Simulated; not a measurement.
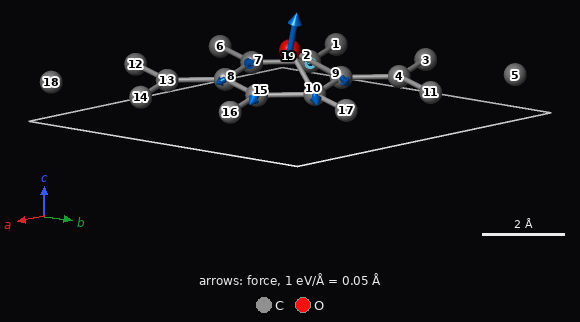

Starting geometry of a slab of composition C₁₈O with the computed forces as blue arrows. Style: ball-and-stick. Shown: the cell of the calculation, outlined in the plane, without the vacuum (origin shifted), from a free direction.

It is O on graphene monolayer, set down by a guess. The run prepares the start of a later molecular dynamics calculation, from a guessed geometry.

Computed with DFT PBE, scalar-relativistic, plane waves, PAW.

Input file:
```yaml
accuracy: low
crystal:
  lattice:
    - [7.398, 0.0, 0.0]
    - [-3.699, 6.406856, 0.0]
    - [0.0, 0.0, 11.0]
  atoms:
    - { symbol: C, position: [0.0, 0.0, 0.0909091] }
    - { symbol: C, position: [0.2222222, 0.1111111, 0.0909091] }
    - { symbol: C, position: [0.0, 0.3333333, 0.0909091] }
    - { symbol: C, position: [0.2222222, 0.4444444, 0.0909091] }
    - { symbol: C, position: [0.0, 0.6666667, 0.0909091] }
    - { symbol: C, position: [0.2222222, 0.7777778, 0.0909091] }
    - { symbol: C, position: [0.3333333, 0.0, 0.0909091] }
    - { symbol: C, position: [0.5555556, 0.1111111, 0.0909091] }
    - { symbol: C, position: [0.3333333, 0.3333333, 0.0909091] }
    - { symbol: C, position: [0.5555556, 0.4444444, 0.0909091] }
    - { symbol: C, position: [0.3333333, 0.6666667, 0.0909091] }
    - { symbol: C, position: [0.5555556, 0.7777778, 0.0909091] }
    - { symbol: C, position: [0.6666667, 0.0, 0.0909091] }
    - { symbol: C, position: [0.8888889, 0.1111111, 0.0909091] }
    - { symbol: C, position: [0.6666667, 0.3333333, 0.0909091] }
    - { symbol: C, position: [0.8888889, 0.4444444, 0.0909091] }
    - { symbol: C, position: [0.6666667, 0.6666667, 0.0909091] }
    - { symbol: C, position: [0.8888889, 0.7777778, 0.0909091] }
    - { symbol: O, position: [0.4343747, 0.2380035, 0.1581818], spin: 1.0 }
magnetization:
  spin_polarized: true
basis:
  ecutwfc: 420.0
kpoints:
  mp_grid: { grid: [2, 2, 1] }
hamiltonian:
  xc: pbe
scf:
  occupations: { method: fermi_dirac, width: 0.02 }
  lower_state_search: "off"
relax:
  f_tol: 0.08
  max_steps: 25
  adjacent_minimum: "off"
output:
  write_density: true
  write_potential: true
  elf: true
  volumetric_format: npy
```

Launched with:
```bash
dft run input.yaml --threads 1 --pin off --max-ram 3072MiB --backend cpu --events-out ev --progress --plain --runs-dir out
```

Question: What follows when this structure is relaxed?

Answer: It isn't relaxed: the largest force vector, on O19, is 20.08 eV/Å. The final displacements follow the starting forces only in part (cosine between the two patterns 0.48). Over 11 geometry steps the energy falls by 11.599 eV per cell of the calculation. The largest force component goes from 20 to 0.045 eV/Å. O19 moves most relative to the structure's centre: 1.27 Å at 54° to the normal (+c side). Largest moves by element: O 1.27 Å, C 0.24 Å. The cell stays as it was. Among the contacts that change: C7–O19 1.700 → 2.991 Å, C8–O19 1.753 → 2.991 Å, C2–O19 1.555 → 2.442 Å, C15–O19 1.669 → 2.443 Å. Bond angles that change, for instance: C2–C9–O19 65.3° → 113.2°, C15–C10–O19 69.0° → 113.3°, C17–C10–O19 150.4° → 113.2°. The program noted that the starting moments weren't kept.

Limits of the set-up: the program's low-accuracy preset was used; the periodic images lie only 7.4 Å apart, so the values are limited by the cell's size.

The PBE relaxation behind this (19 atoms in its input) took 6.4 min of wall time on one thread of Arm Neoverse V2. The host was shared, and the program was a development build.
